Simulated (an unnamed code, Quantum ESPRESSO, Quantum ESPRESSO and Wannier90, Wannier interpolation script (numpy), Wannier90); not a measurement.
## 1T TaS2 monolayer: intrinsic spin Hall effect

Aim: the intrinsic spin Hall conductivity of 1T TaS2 monolayer and its change with filling.

Method: PBE, plane waves, spinors with spin–orbit coupling; Wannier interpolation, in Quantum ESPRESSO and Wannier90.

## 1. The structure

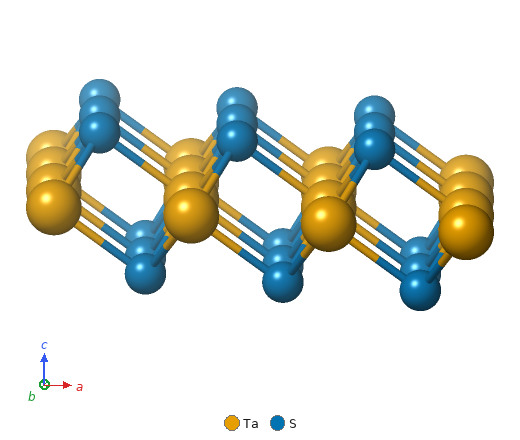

Start, viewed nearly edge on; tantalum orange, sulfur blue. 3×3×1 cells are drawn. Some periodic images of atoms are drawn too.

The cell holds 3 atoms: 1 Ta and 2 S. Cell: a = 3.773 Å, b = 3.773 Å, c = 16.170 Å, α = 90.0°, β = 90.0°, γ = 120.0°. own sheet built from covalent radii, 13 A of vacuum; start for a relaxation. Vacuum lies along c.

 

## 2. Coarse relaxation

The built sheet is only a guess, so atoms and in-plane cell are relaxed first, cheaply: no spin–orbit coupling and a coarse mesh. The height of the cell is held.

Input file input.yaml:

```yaml
crystal:
  lattice:
    - [3.773, 0.0, 0.0]
    - [-1.8865, 3.267514, 0.0]
    - [0.0, 0.0, 16.17]
  atoms:
    - { symbol: Ta, position: [0.0, 0.0, 0.5] }
    - { symbol: S, position: [0.33333333, 0.66666667, 0.59813068] }
    - { symbol: S, position: [0.66666667, 0.33333333, 0.40186932] }
kpoints:
  mp_grid: { grid: [5, 5, 1] }
scf:
  occupations: { method: fermi_dirac, width: 0.05 }
  max_iter: 100
  lower_state_search: "off"
hamiltonian:
  xc: pbe
  pseudopotentials: { kind: paw, paw: { folder: soft_1 } }
relax:
  adjacent_minimum: "off"
  f_tol: 0.05
  max_steps: 40
  cell: { fix: [c, alpha, beta] }
```

Run with:

```console
$ dft run input.yaml --threads 4 --pin off --max-ram 10240MiB --backend cpu --events-out ev --progress --plain --runs-dir out
```

Numbers of over 12 decimals in the logs are rounded to 6 here.

The program printed:

```text
Engine: dft, x86_64-unknown-linux-gnu
Pseudopotentials: kind: paw
Pseudopotential: Ta, paw, valence charge 13, recommended cutoff 420 eV (normal), soft_1/Ta.paw
Pseudopotential: S, paw, valence charge 6, recommended cutoff 420 eV (normal), soft_1/S.paw
Functional definition: PBE
  parameter kappa = 0.804
  parameter beta = 0.066725
  exchange = pbe_x(kappa = kappa, mu = beta*pi^2/3)
[...]
F+E_penalty+E_count = -11740.51426249 eV   max|allowed force component| = 1.621e-4 eV/Å   (the final SCF, on the basis selected at the relaxed cell)
  cell:  # Å, volume = 161.5100 Å³
    - [3.396091, 0.0, 0]
    - [-1.698046, 2.941101, 0]
    - [0, 0, 16.17]
  atoms:
    - { symbol: Ta, position: [0, 0, 0.5] }
    - { symbol: S, position: [0.333333, 0.666667, 0.593884] }
    - { symbol: S, position: [0.666667, 0.333333, 0.406116] }
[key lines of the parts left out:]
SCF converged after 6 iterations
Free energy (F): -11740.514262 eV
Fermi energy:    0.535011 eV
P = ⅓ Tr σ = -0.0009 GPa (-0.009 kbar)
```

Elapsed: 2.8 s, on 4 threads of AMD EPYC 9R14 (Zen 4), shared host; peak memory 0.49 GiB; 8.3 s of CPU time.

Step by step:

```tsv
step	energy less that of the first step (eV)	largest force component (eV/Å)	pressure (GPa)	volume (Å³)
1	0.0000	2.3175	-7.07	199.35
2	-0.8649	0.0631	-2.96	189.74
3	-1.2166	0.4716	-0.35	171.26
4	-1.2802	0.2310	0.09	157.98
5	-1.2925	0.0170	-0.03	161.97
6	-1.2927	0.0009	0.00	161.51
7*	-1.2915	0.0002	0.00	161.51
```

Relaxation steps marked * repeat the geometry before them on a plane-wave basis chosen anew for their cell, so energy and pressure can jump there.

The run keeps the 12 symmetry operations that it works with, so distortions that break them were not tested.

```tsv
cell as run	before	after	change
a (Å)	3.773	3.396	-10.0 %
b (Å)	3.773	3.396	-10.0 %
```

The atoms that moved most (Å, along periodic axes as changes of fractional coordinates times the final cell, across vacuum about the mean position):

```tsv
atom	dx	dy	dz	length
S2	0.000	0.000	-0.069	0.069
S3	0.000	0.000	0.069	0.069
```

Final coordinates:

```cif
data_structure
_symmetry_space_group_name_H-M 'P 1'
_symmetry_Int_Tables_number 1
_cell_length_a 3.3961
_cell_length_b 3.3961
_cell_length_c 16.1700
_cell_angle_alpha 90.000
_cell_angle_beta 90.000
_cell_angle_gamma 120.000
_cell_volume 161.51
loop_
_atom_site_label
_atom_site_type_symbol
_atom_site_fract_x
_atom_site_fract_y
_atom_site_fract_z
_atom_site_occupancy
Ta1 Ta 0.00000 0.00000 0.50000 1
S2 S 0.33333 0.66667 0.59388 1
S3 S 0.66667 0.33333 0.40612 1
```

## 3. Relaxation

A finer mesh and a tighter force limit finish the relaxation; a new start also renews the basis for the changed cell.

input.yaml, the sections that differ from step 2:

```yaml
crystal:
  lattice:
    - [3.3960912265, 0.0, 0.0]
    - [-1.6980456133, 2.9411012757, 0.0]
    - [0.0, 0.0, 16.17]
  atoms:
    - { symbol: Ta, position: [0.0, 0.0, 0.5] }
    - { symbol: S, position: [0.3333333333, 0.6666666667, 0.5938843264] }
    - { symbol: S, position: [0.6666666667, 0.3333333333, 0.4061156736] }
kpoints:
  mp_grid: { grid: [8, 8, 1] }
relax:
  adjacent_minimum: "off"
  f_tol: 0.01
  max_steps: 60
  cell: { fix: [c, alpha, beta] }
# scf, hamiltonian: as in step 2
```

The program printed:

```text
[...]
Crystal: 3 atoms, lattice volume = 161.510 Å³
Basis set: ecut = 420 eV, 3163 PW (Γ), exchange–correlation on 48×48×240 points (8 copies of the dense FFT grid, shifted against one another)
Bands: 17, of which v1, the nominal top of the filled ones, is band 13 counted from 1 (12 counted from 0)
Symmetry: 12 space group operations
[...]
k-points: 10 of 64
[...]
0.000000      -0.000000       0.010330
  P = ⅓ Tr σ = -0.0213 GPa (-0.213 kbar)
--- Relaxed structure (3 steps of the walk, 2 accepted, 1 SCFs on fresh bases) ---
[...]
cell:  # Å, volume = 160.2226 Å³
    - [3.382529, 2.87522426360427e-11, 0]
    - [-1.691265, 2.929356, 0]
    - [0, 0, 16.17]
  atoms:
    - { symbol: Ta, position: [0, 0, 0.5] }
    - { symbol: S, position: [0.333333, 0.666667, 0.594732] }
    - { symbol: S, position: [0.666667, 0.333333, 0.405268] }
[key lines of the parts left out:]
SCF converged after 5 iterations
Free energy (F): -11740.465248 eV
Fermi energy:    0.482840 eV
```

It took 1.7 s on 4 threads; peak memory 0.47 GiB.

Step by step:

```tsv
step	energy less that of the first step (eV)	largest force component (eV/Å)	pressure (GPa)	volume (Å³)
1	0.0000	0.1206	0.02	161.51
2	-0.0001	0.1538	-0.12	158.88
3	-0.0025	0.0034	-0.02	160.22
4*	-0.0025	0.0034	-0.02	160.22
```

Relaxation steps marked * repeat the geometry before them on a plane-wave basis chosen anew for their cell, so energy and pressure can jump there. Relaxation step 2 was tried and not accepted.

Forces are held to the 12 operations that the run works with; a distortion that breaks them can't arise in this run.

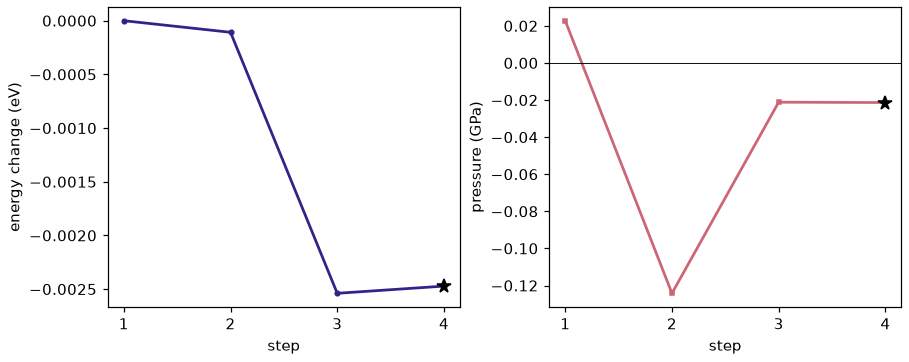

Energy and pressure along the relaxation. Stars mark steps on a basis chosen anew.

```tsv
cell as run	before	after	change
a (Å)	3.396	3.383	-0.4 %
b (Å)	3.396	3.383	-0.4 %
```

The atoms that moved most (Å, along periodic axes as changes of fractional coordinates times the final cell, across vacuum about the mean position):

```tsv
atom	dx	dy	dz	length
S2	0.000	0.000	0.014	0.014
S3	0.000	0.000	-0.014	0.014
```

The relaxed structure:

```cif
data_structure
_symmetry_space_group_name_H-M 'P 1'
_symmetry_Int_Tables_number 1
_cell_length_a 3.3825
_cell_length_b 3.3825
_cell_length_c 16.1700
_cell_angle_alpha 90.000
_cell_angle_beta 90.000
_cell_angle_gamma 120.000
_cell_volume 160.22
loop_
_atom_site_label
_atom_site_type_symbol
_atom_site_fract_x
_atom_site_fract_y
_atom_site_fract_z
_atom_site_occupancy
Ta1 Ta 0.00000 0.00000 0.50000 1
S2 S 0.33333 0.66667 0.59473 1
S3 S 0.66667 0.33333 0.40527 1
```

The relaxations use PAW potentials, the runs below norm-conserving ones.

## 4. Self-consistent run

Without spin–orbit coupling the spin Hall conductivity of a non-magnetic crystal vanishes, so the run uses two-component states. It also sets the energy scale for the windows of the Wannier step.

Input file scf.in:

```
&control
  calculation = 'scf', prefix = 'w', outdir = './tmp', pseudo_dir = './pseudo'
/
&system
  ibrav = 0, nat = 3, ntyp = 2
  ecutwfc = 39
  occupations = 'smearing', smearing = 'fd', degauss = 0.003675
  nbnd = 39
  noncolin = .true., lspinorb = .true.
/
&electrons
  conv_thr = 1e-09, mixing_beta = 0.1, mixing_mode = 'plain', electron_maxstep = 100
/
CELL_PARAMETERS angstrom
 3.38252926 0.00000000 0.00000000
 -1.69126463 2.92935626 -0.00000000
 0.00000000 -0.00000000 16.17000000
ATOMIC_SPECIES
 Ta 1.0 Ta.upf
 S 1.0 S.upf
ATOMIC_POSITIONS crystal
 Ta -0.00000000 -0.00000000 0.50000000
 S 0.33333333 0.66666667 0.59473249
 S 0.66666667 0.33333333 0.40526751
K_POINTS automatic
 7 7 1 0 0 0
```

Run with:

```console
$ OMP_NUM_THREADS=1 mpirun -n 4 pw.x -nk 4 -in scf.in > scf.out
```

The program printed:

```text
[excerpt: banner, timings and solver notes left out]
Program PWSCF v.7.5 starts
     bravais-lattice index     =            0
     lattice parameter (alat)  =       6.3921  a.u.
     unit-cell volume          =    1081.2357 (a.u.)^3
     number of atoms/cell      =            3
     number of atomic types    =            2
     number of electrons       =        25.00
     number of Kohn-Sham states=           39
     kinetic-energy cutoff     =      39.0000  Ry
     charge density cutoff     =     156.0000  Ry
     scf convergence threshold =      1.0E-09
     mixing beta               =       0.1000
     number of iterations used =            8  plain     mixing
     Exchange-correlation= PBE
                           (   1   4   3   4   0   0   0)
     Non magnetic calculation with spin-orbit
     celldm(1)=   6.392054  celldm(2)=   0.000000  celldm(3)=   0.000000
     celldm(4)=   0.000000  celldm(5)=   0.000000  celldm(6)=   0.000000
     crystal axes: (cart. coord. in units of alat)
               a(1) = (   1.000000   0.000000   0.000000 )
               a(2) = (  -0.500000   0.866025  -0.000000 )
               a(3) = (   0.000000  -0.000000   4.780446 )
     reciprocal axes: (cart. coord. in units 2 pi/alat)
               b(1) = (  1.000000  0.577350  0.000000 )
               b(2) = ( -0.000000  1.154701  0.000000 )
               b(3) = ( -0.000000  0.000000  0.209185 )
     PseudoPot. # 1 for Ta read from file:
     ./pseudo/Ta.upf
     Pseudo is Norm-conserving + core correction, Zval = 13.0
     Generated using ONCVPSP code by D. R. Hamann
     PseudoPot. # 2 for S  read from file:
     ./pseudo/S.upf
     Pseudo is Norm-conserving + core correction, Zval =  6.0
     Generated using ONCVPSP code by D. R. Hamann
     atomic species   valence    mass     pseudopotential
     Ta               13.00     1.00000     Ta( 1.00)
     S                 6.00     1.00000     S ( 1.00)
     12 Sym. Ops., with inversion, found
   Cartesian axes
     site n.     atom                  positions (alat units)
         1        Ta     tau(   1) = (   0.0000000  -0.0000000   2.3902232  )
         2        S      tau(   2) = (  -0.0000000   0.5773503   2.8430868  )
         3        S      tau(   3) = (   0.5000000   0.2886751   1.9373596  )
     number of k points=     8  Fermi-Dirac smearing, width (Ry)=  0.0037
                       cart. coord. in units 2pi/alat
        k(    1) = (   0.0000000   0.0000000   0.0000000), wk =   0.0204082
[... cut ...]
   -13.3305 -13.3305 -12.5734 -12.5734  -4.6978  -4.6978  -4.4540  -4.4540
    -3.6012  -3.6012  -2.7517  -2.7517  -2.2673  -2.2673  -1.3955  -1.3955
     0.7836   0.7836   1.2938   1.2938   2.5399   2.5399   3.9827   3.9827
     4.3880   4.3880   6.1479   6.1479   6.6118   6.6118   7.4340
          k = 0.1429 0.4124 0.0000 (  4444 PWs)   bands (ev):
   -68.2194 -68.2194 -41.1196 -41.1196 -32.5103 -32.5103 -32.3526 -32.3526
   -12.6914 -12.6914 -12.3924 -12.3924  -5.1903  -5.1903  -4.5440  -4.5440
    -3.6303  -3.6303  -3.3613  -3.3613  -2.6444  -2.6444  -2.0105  -2.0105
     0.5936   0.5936   1.9111   1.9111   3.2267   3.2267   4.0620   4.0620
     5.5616   5.5616   6.6924   6.6924   7.1553   7.1553   7.5497
          k = 0.1429 0.5774 0.0000 (  4424 PWs)   bands (ev):
   -68.2172 -68.2172 -41.1278 -41.1278 -32.5452 -32.5452 -32.3546 -32.3546
   -12.5715 -12.5715 -12.0763 -12.0763  -5.8492  -5.8492  -4.4243  -4.4243
    -3.6286  -3.6286  -3.3284  -3.3284  -2.7272  -2.7272  -2.2992  -2.2992
     0.4378   0.4378   2.6833   2.6833   3.1591   3.1591   4.4503   4.4503
     5.4818   5.4818   6.3899   6.3899   6.8830   6.8830   8.5591
          k = 0.2857 0.4949 0.0000 (  4426 PWs)   bands (ev):
   -68.2167 -68.2167 -41.1298 -41.1298 -32.5396 -32.5396 -32.3707 -32.3707
   -12.3524 -12.3524 -12.2137 -12.2137  -5.1903  -5.1903  -4.6641  -4.6641
    -4.0736  -4.0736  -3.3089  -3.3089  -3.0906  -3.0906  -2.5829  -2.5829
     1.5284   1.5284   1.8293   1.8293   2.8982   2.8982   4.2434   4.2434
     5.5781   5.5781   6.9287   6.9287   7.9309   7.9310   8.2076
     the Fermi energy is     0.5414 ev
!    total energy              =    -174.82633035 Ry
     estimated scf accuracy    <          1.6E-10 Ry
     smearing contrib. (-TS)   =      -0.00215086 Ry
     internal energy E=F+TS    =    -174.82417949 Ry
     The total energy is F=E-TS. E is the sum of the following terms:
     one-electron contribution =    -657.32569165 Ry
     hartree contribution      =     328.75856491 Ry
     xc contribution           =     -42.35775085 Ry
     ewald contribution        =     196.10069810 Ry
     convergence has been achieved in  16 iterations
     XML data file, charge density, pseudopotentials, collected wavefunctions
     Called by init_run:
     Called by electrons:
     Called by c_bands:
     Called by *egterg:
     Called by h_psi:
     General routines
     Parallel routines
=------------------------------------------------------------------------------=
   JOB DONE.
=------------------------------------------------------------------------------=
=------------------------------------------------------------------------------=
   JOB DONE.
=------------------------------------------------------------------------------=
```

This step gave:

* Fermi energy: 0.5414 eV

The run, held to time reversal, converged; its Fermi energy lies at 0.54 eV on this program's zero.

## 5. Reference path

A path that lies mostly off the mesh serves as the test of the interpolation.

Input file bands.in:

```
&control
  calculation = 'bands', prefix = 'w', outdir = './tmp', pseudo_dir = './pseudo', verbosity = 'low'
/
&system
  ibrav = 0, nat = 3, ntyp = 2
  ecutwfc = 39
  occupations = 'smearing', smearing = 'fd', degauss = 0.003675
  nbnd = 39
  noncolin = .true., lspinorb = .true.
/
&electrons
  conv_thr = 1e-09, mixing_beta = 0.1, mixing_mode = 'plain', electron_maxstep = 100, diago_full_acc = .true.
/
CELL_PARAMETERS angstrom
 3.38252926 0.00000000 0.00000000
 -1.69126463 2.92935626 -0.00000000
 0.00000000 -0.00000000 16.17000000
ATOMIC_SPECIES
 Ta 1.0 Ta.upf
 S 1.0 S.upf
ATOMIC_POSITIONS crystal
 Ta -0.00000000 -0.00000000 0.50000000
 S 0.33333333 0.66666667 0.59473249
 S 0.66666667 0.33333333 0.40526751
K_POINTS crystal_b
4
 0.00000000 0.00000000 0.00000000 10
 0.50000000 0.00000000 -0.00000000 10
 0.33333333 0.33333333 -0.00000000 10
 0.00000000 0.00000000 0.00000000 10
```

Run with:

```console
$ OMP_NUM_THREADS=1 mpirun -n 4 pw.x -nk 4 -in bands.in > bands.out
```

The program printed:

```text
[excerpt: banner, timings and solver notes left out]
[banner, memory and clock lines left out]
     bravais-lattice index     =            0
     lattice parameter (alat)  =       6.3921  a.u.
     unit-cell volume          =    1081.2357 (a.u.)^3
     number of atoms/cell      =            3
     number of atomic types    =            2
     number of electrons       =        25.00
     number of Kohn-Sham states=           39
     kinetic-energy cutoff     =      39.0000  Ry
     charge density cutoff     =     156.0000  Ry
     Exchange-correlation= PBE
[...]
4.4754   4.4754   4.9682   4.9682   5.4185   5.4185   6.1188
          k = 0.0000 0.0000 0.0000 (  4417 PWs)   bands (ev):
   -68.2276 -68.2276 -41.0759 -41.0759 -32.3495 -32.3495 -32.3088 -32.3088
   -14.1177 -14.1177 -12.6695 -12.6695  -5.6193  -5.6193  -3.3551  -3.3551
    -3.2639  -3.2639  -2.0766  -2.0766  -0.3307  -0.3307  -0.1993  -0.1993
     0.5617   0.5617   0.6496   0.6496   1.0729   1.0729   4.4780   4.4780
     4.5168   4.5168   4.8590   4.8590   5.3316   5.3316   6.0071
     XML data file, pseudopotentials, collected wavefunctions
```

## 6. States on the Wannier mesh

This interface needs every point of a uniform mesh, without symmetry, and many empty states for the outer window.

Input file nscf.in:

```
&control
  calculation = 'nscf', prefix = 'w', outdir = './tmp', pseudo_dir = './pseudo', verbosity = 'low'
/
&system
  ibrav = 0, nat = 3, ntyp = 2
  ecutwfc = 39
  occupations = 'smearing', smearing = 'fd', degauss = 0.003675
  nbnd = 102
  noncolin = .true., lspinorb = .true.
  nosym = .true., noinv = .true.
/
&electrons
  conv_thr = 1e-09, mixing_beta = 0.1, mixing_mode = 'plain', electron_maxstep = 100, diago_full_acc = .true.
/
CELL_PARAMETERS angstrom
 3.38252926 0.00000000 0.00000000
 -1.69126463 2.92935626 -0.00000000
 0.00000000 -0.00000000 16.17000000
ATOMIC_SPECIES
 Ta 1.0 Ta.upf
 S 1.0 S.upf
ATOMIC_POSITIONS crystal
 Ta -0.00000000 -0.00000000 0.50000000
 S 0.33333333 0.66666667 0.59473249
 S 0.66666667 0.33333333 0.40526751
K_POINTS crystal
25
 0.0000000000 0.0000000000 0.0000000000 0.04000000
 0.0000000000 0.2000000000 0.0000000000 0.04000000
 0.0000000000 0.4000000000 0.0000000000 0.04000000
 ... (the rest of the uniform mesh)
```

Run with:

```console
$ OMP_NUM_THREADS=1 mpirun -n 4 pw.x -nk 4 -in nscf.in > nscf.out
```

The program printed:

```text
[excerpt: banner, timings and solver notes left out]
[banner, memory and clock lines left out]
     bravais-lattice index     =            0
     lattice parameter (alat)  =       6.3921  a.u.
     unit-cell volume          =    1081.2357 (a.u.)^3
     number of atoms/cell      =            3
     number of atomic types    =            2
     number of electrons       =        25.00
     number of Kohn-Sham states=          102
     kinetic-energy cutoff     =      39.0000  Ry
     charge density cutoff     =     156.0000  Ry
[...]
14.5489  14.5489  14.7011  14.7011  15.1903  15.1903  15.5557  15.5557
    15.6739  15.6739  15.6983  15.6983  16.2174  16.2174  17.0072  17.0072
    17.7831  17.7831  18.0081  18.0081  18.7426  18.7426  19.2788  19.2788
    19.4239  19.4239  19.9376  19.9376  19.9533  19.9533  20.5905  20.5905
    20.7639  20.7639  22.1973  22.1973  22.3795  22.3795
     the Fermi energy is     0.5450 ev
     (compare with:     0.5414 eV, computed in scf)
     XML data file, pseudopotentials, collected wavefunctions
```

## 7. Overlaps, projections and spin matrices

Overlaps between neighbouring points give spreads and the position operator; the spin matrices serve the spin current.

Input file pw2wan.in:

```
&inputpp
  outdir = './tmp', prefix = 'w', seedname = 'w'
  write_mmn = .true., write_amn = .true., write_spn = .true., spn_formatted = .true.
/
```

Run with:

```console
$ OMP_NUM_THREADS=1 mpirun -n 4 pw2wannier90.x -in pw2wan.in > pw2wannier90.out
```

The program printed:

```text
[excerpt: banner, timings and solver notes left out]
[banner, memory and clock lines left out]
     Reading nscf_save data
     ./tmp/w.save/
     IMPORTANT: XC functional enforced from input :
     Exchange-correlation= PBE
                           (   1   4   3   4   0   0   0)
     Any further DFT definition will be discarded
     Please, verify this is what you really want
     Reading collected, re-writing distributed wavefunctions
      Spin CASE ( non-collinear )
  Wannier mode is: standalone
  -----------------
  *** Reading nnkp
  -----------------
[...]
0.000000   -0.000000    2.390223  2  1  1    1.000000
[... cut ...]
  *** Compute  A projections
  Number of local k points =       25
  AMN calculated
  ---------------
  *** Compute  M
  ---------------
  Number of local k points =       25
  MMN calculated
  ------------------
  *** Compute  Spin
  ------------------
  Number of local k points =       25
  SPIN calculated
  *** Orbital terms are not computed
  *** SHC terms are not computed
  ----------------
  *** Write bands
  ----------------
  *** Plot info is not printed
  *** Parity info is not printed
  ------------
  *** Stop pp
  ------------
     Internal routines:
     Internal routines:
```

[end of part 1 of 3]

[Logs and program files are shortened in this print: banners, set-up blocks, solver, clock and traceback lines can be left out without a mark of their own.]

[Logs are printed without paths, hosts, clocks, repeated set-up lines and the standing remarks that a program may print on its own settings, such as how far it seeks lower states.]

[Hosts, paths, dates, database ids (printed as entryN), source tags and the programs' standing remarks are cut or masked in the printed files.]

[Where a cell is said to come from a database of computed structures, the database is the Materials Project.]

[Lattice constants of own cells that a recipe calls measured were typed without a cited source.]
